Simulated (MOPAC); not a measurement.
**CHO2 (SMILES [O]C=O): PM6-DH2**

Aim: the vertical ionisation energy of CHO2 at PM6-DH2, from 2 runs. 

The calculation is run with MOPAC 23.2.5.

19 further runs of the same task are left out: 19 set aside as unsound or not needed.

## (1) The molecule

The species is CHO2 (4 atoms), meant as a doublet with charge 0. As SMILES, `[O]C=O`. Geometry: optimised at PM6-DH2.

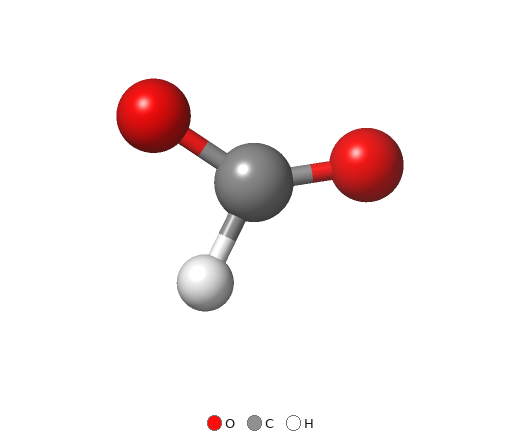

Viewed from a chosen angle; oxygen red, carbon grey, hydrogen white.

## (2) Vibrational wavenumbers at PM6-DH2

Input file mol.mop:

```
PM6-DH2 THERMO FORCE AUX(PRECISION=9) THREADS=1
CHO2 charge 0

O     -1.144321 +1    -0.013100 +1     0.517950 +1
C     -0.039413 +1    -0.044456 +1     0.039813 +1
O      1.011121 +1    -0.754910 +1     0.141881 +1
H      0.363692 +1     0.712825 +1    -0.763319 +1
```

Launch:

```bash
$ mopac mol.mop
```

mol.out:

```text
MOPAC v23.2.5
PM6-DH2 CALCULATION RESULTS
[...]
           Empirical Formula: C H O2  =     4 atoms
      MOLECULAR POINT GROUP   :   Cs
[...]
 DIPOLE           X         Y         Z       TOTAL
 POINT-CHG.     2.048    -1.859    -0.000     2.766
 HYBRID        -0.056     0.165     0.000     0.175
 SUM            1.992    -1.694    -0.000     2.615
          GRADIENT NORM =   0.01181
[...]
          ZERO POINT ENERGY      10.302 KCAL/MOL
[...]
 FREQUENCY           323.27         C 2 -- O 3         +37.4% (119.6%)      8.4%
[...]
 FREQUENCY           763.23         C 2 -- H 4         +60.8% ( 90.8%)      0.0%
[...]
 FREQUENCY           916.03         C 2 -- H 4         +88.6% ( 96.1%)      0.2%
[...]
 FREQUENCY          1064.49         C 2 -- O 3         +67.2% ( 91.9%)    100.0%
[...]
 FREQUENCY          1804.52         O 1 -- C 2         +53.5% ( 96.6%)     99.9%
[...]
 FREQUENCY          2334.84         C 2 -- H 4         +92.7% ( 97.3%)     99.2%
[...]
   TEMP. (K)   PARTITION FUNCTION   H.O.F.    ENTHALPY  HEAT CAPACITY ENTROPY
                                   KCAL/MOL   CAL/MOLE    CAL/K/MOL  CAL/K/MOL
 298.00  VIB.     0.1322D+01                   352.5216     3.1584     1.7379
         ROT.     0.6700D+04                   888.2803     2.9808    20.4878
         INT.     0.8858D+04                  1240.8019     6.1392    22.2257
         TRA.     0.2920D+27                  1480.4672     4.9680    37.3367
         TOT.                      -28.492    2721.2691    11.1072    59.5624
 200.00  VIB.     0.1115D+01                   114.2054     1.7142     0.7873
         ROT.     0.3684D+04                   596.1613     2.9808    19.2992
[...]
           FORCE CONSTANT IN CARTESIAN COORDINATES (Millidynes/A)
    ATOM   CHEMICAL       X               Y               Z
   NUMBER   SYMBOL  FORCE CONSTANT  FORCE CONSTANT  FORCE CONSTANT
      1       O       13.792163        0.601091        0.315174
      2       C       15.820033        1.799881        1.930879
      3       O        5.194223        3.096428        0.194558
      4       H        1.110978        2.385406        0.153441
[...]
 * JOB ENDED NORMALLY *
[...]
```

Wall time 0.1 s (1 thread of Arm Neoverse N1, shared host).

## (3) The singlet cation: a single-point energy at PM6-DH2

Input file input.mop:

```
DISP CHARGE=1 1SCF PM6-DH2 AUX(PRECISION=6) THREADS=1
CHO2 charge 1

O     -1.144321 +1    -0.013100 +1     0.517950 +1
C     -0.039413 +1    -0.044456 +1     0.039813 +1
O      1.011121 +1    -0.754910 +1     0.141881 +1
H      0.363692 +1     0.712825 +1    -0.763319 +1
```

Launch:

```bash
$ mopac input.mop
```

input.out:

```text
MOPAC v23.2.5
PM6-DH2 CALCULATION RESULTS
[...]
           Empirical Formula: C H O2  =     4 atoms
      MOLECULAR POINT GROUP   :   Cs
[...]
     SCF FIELD WAS ACHIEVED
[...]
                              SUM =        252.41984 KCAL/MOL = FINAL HEAT OF FORMATION
          TOTAL ENERGY            =       -704.59204 EV
          ELECTRONIC ENERGY       =      -1446.93413 EV
          CORE-CORE REPULSION     =        742.34209 EV
          COSMO AREA              =         68.77 SQUARE ANGSTROMS
          COSMO VOLUME            =         50.07 CUBIC ANGSTROMS
          IONIZATION POTENTIAL    =         19.103446 EV
          HOMO LUMO ENERGIES (EV) =        -19.103-11.767
          NO. OF FILLED LEVELS    =          8
          MOLECULAR WEIGHT        =         45.0177         POINT GROUP:  Cs
[...]
                             CARTESIAN COORDINATES
   1    O       -1.144321000    -0.013100000     0.517950000
   2    C       -0.039413000    -0.044456000     0.039813000
   3    O        1.011121000    -0.754910000     0.141881000
   4    H        0.363692000     0.712825000    -0.763319000
           Empirical Formula: C H O2  =     4 atoms
      MOLECULAR POINT GROUP   :   Cs
[...]
              NET ATOMIC CHARGES AND DIPOLE CONTRIBUTIONS
  ATOM NO.   TYPE          CHARGE      No. of ELECS.   s-Pop       p-Pop
    1          O           0.114654        5.8853     1.88199     4.00335
    2          C           0.253671        3.7463     1.12506     2.62126
    3          O           0.106747        5.8933     1.91490     3.97835
    4          H           0.524928        0.4751     0.47507
 DIPOLE           X         Y         Z       TOTAL
 POINT-CHG.     0.996     2.640    -2.613     3.846
 HYBRID         0.006    -0.053     0.041     0.067
 SUM            1.002     2.587    -2.573     3.783
[...]
 * JOB ENDED NORMALLY *
[...]
```

It took 0.04 s on 1 thread of Arm Neoverse N1, shared host.

## (4) Summary of results

Level: PM6-DH2.

```
                                          quantity           value
                 run 2, PM6-DH2: heat of formation  -28.5 kcal/mol
        run 2, PM6-DH2: lowest harmonic wavenumber        323 cm⁻¹
       run 2, PM6-DH2: highest harmonic wavenumber       2335 cm⁻¹
                 run 2, PM6-DH2: zero-point energy     43.1 kJ/mol
                      singlet cation: total energy    -25.89328 Eh
                       singlet cation: HOMO energy       -19.10 eV
                       singlet cation: LUMO energy       -11.77 eV
                     singlet cation: HOMO–LUMO gap         7.34 eV
                 singlet cation: dispersion energy    -0.03 kJ/mol
                 singlet cation: heat of formation  252.4 kcal/mol
vertical ionisation energy (to the singlet cation)       12.181 eV
```

In words: Removing an electron at fixed nuclei costs 12.18 eV (281 kcal/mol). Only the singlet of the ionised species was computed; a triplet could lie lower. All 6 modes (run 2, PM6-DH2) are real, so the shape is a minimum at this level.
